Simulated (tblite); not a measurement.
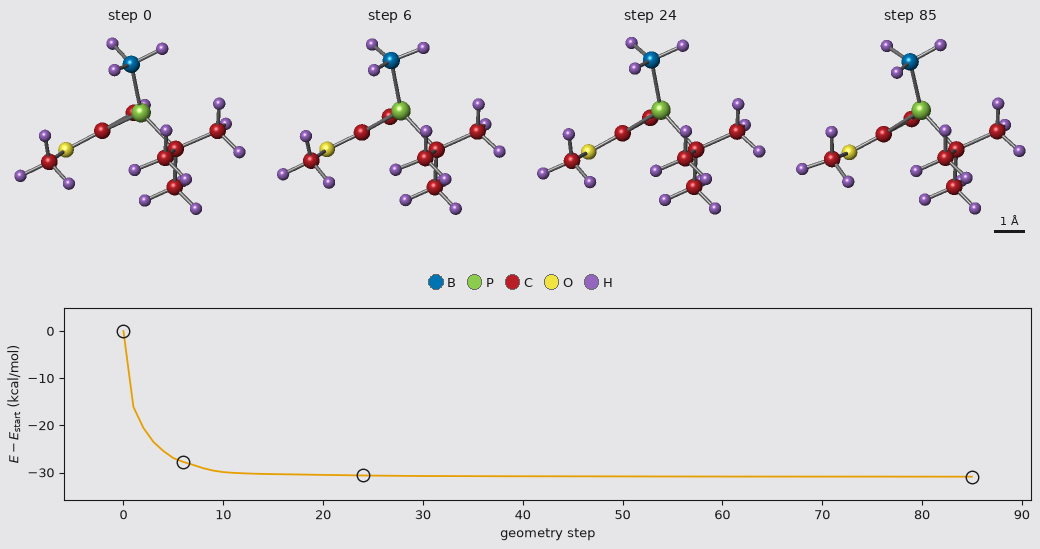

Frames of a relaxation of C$_{7}$H$_{16}$BOP, marked on the history of the run. Style: ball-and-stick. Shown face on.

Method: tblite, GFN2-xTB geometry optimisation, gas phase. 

Question: Describe the path.

Answer: Over 85 geometry steps the energy falls by 30.9 kcal/mol. An H atom moves most after the best rigid fit: 0.35 Å. By element the largest moves are H 0.35 Å, C 0.22 Å, B 0.20 Å, O 0.19 Å, P 0.10 Å. Among the contacts that change: C–C 1.467 → 1.328 Å, C–P 1.689 → 1.821 Å, C–O 1.394 → 1.318 Å, C–P 1.827 → 1.895 Å. Among the angles between lasting bonds that change: B–P–C 115.3° → 126.1°, C–P–C 116.7° → 108.2°, C–P–C 51.3° → 42.9°. Cost: 1.4 s on 1 thread of Arm Neoverse N1, with other jobs on the host. From step 0 to 6: a C atom moves most (0.19 Å), energy −27.8 kcal/mol. From step 6 to 24: an H atom moves most (0.22 Å), energy −2.88 kcal/mol. From step 24 to 85: an H atom moves most (0.22 Å), energy −0.25 kcal/mol.
